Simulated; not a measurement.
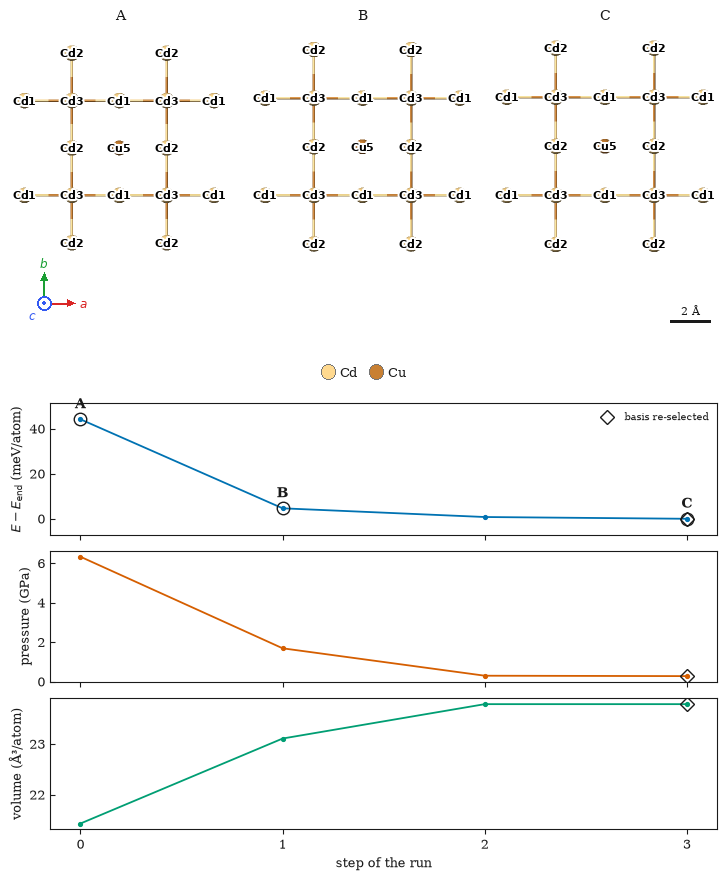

Frames of a relaxation of a crystal of Cd3Cu2 (a generated structure, set up in Pm-3m) (coarse preliminary run), marked on the history of the run. Style: ball-and-stick. Shown: the cell of the calculation, along the c axis.

Theory: DFT PBE, scalar-relativistic, plane waves, PAW.

Input
```yaml
crystal:
  lattice:
    - [4.74990657, 0.0, 0.0]
    - [0.0, 4.74990657, 0.0]
    - [0.0, 0.0, 4.74990657]
  atoms:
    - { symbol: Cd, position: [0.5, 0.0, 0.0] }
    - { symbol: Cd, position: [0.0, 0.5, 0.0] }
    - { symbol: Cd, position: [0.0, 0.0, 0.5] }
    - { symbol: Cu, position: [0.0, 0.0, 0.0] }
    - { symbol: Cu, position: [0.5, 0.5, 0.5] }
basis:
  ecutwfc: 420
kpoints:
  mp_grid: { grid: [4, 4, 4] }
hamiltonian:
  xc: pbe
scf:
  occupations: { method: gaussian, width: 0.1 }
  lower_state_search: "off"
output:
  forces: true
  stress: true
  eigenvalues: true
relax:
  adjacent_minimum: "off"
  f_tol: 0.04
  max_steps: 70
  cell: { stress_tol: 0.4 }
```

Run as
```bash
dft run input.yaml --threads 1 --pin off --max-ram 2048MiB --backend cpu --events-out ev --progress --plain --runs-dir out
```

### Describe the path.

After 2 accepted moves (3 points after the start) the energy has fallen by 44.2 meV per atom. All forces vanish by symmetry, so only the cell relaxes. Pressure: 6.33 GPa at the start and 0.28 GPa at the end. The SCF was repeated once at an unchanged geometry on a basis and grid sized afresh for the cell, which shifted the energy by 0.8 meV per atom at most. No atom moves by more than 0.005 Å relative to the cell. The drawn cell changes as follows: a = b = c 4.750 → 4.918 Å (+3.5 %); the volume changes by +11.0 %. Near-neighbour distances that change, for instance: Cd1–Cu4 2.375 → 2.459 Å. The space group stays Pm-3m (No. 221). Energy changes below include the shifts from bases selected anew. From step 0 to 1: volume +7.8 %, energy −39.5 meV per atom. From step 1 to 3: volume +2.9 %, energy −4.7 meV per atom.

| step | E − E(0), meV/atom | pressure, GPa | volume, Å³/atom | note |
| --- | --- | --- | --- | --- |
| 0 | 0.00 | 6.33 | 21.433 |  |
| 1 | -39.53 | 1.69 | 23.108 |  |
| 2 | -43.40 | 0.30 | 23.785 |  |
| 3 | -44.19 | 0.28 | 23.785 | same geometry, new basis |

The PBE cell relaxation behind this (5 atoms in its input) took 16 s of wall time on one thread of Arm Neoverse V2, with a peak memory of 0.4 GiB. The host was shared, so the time is rough. The program was a development build.
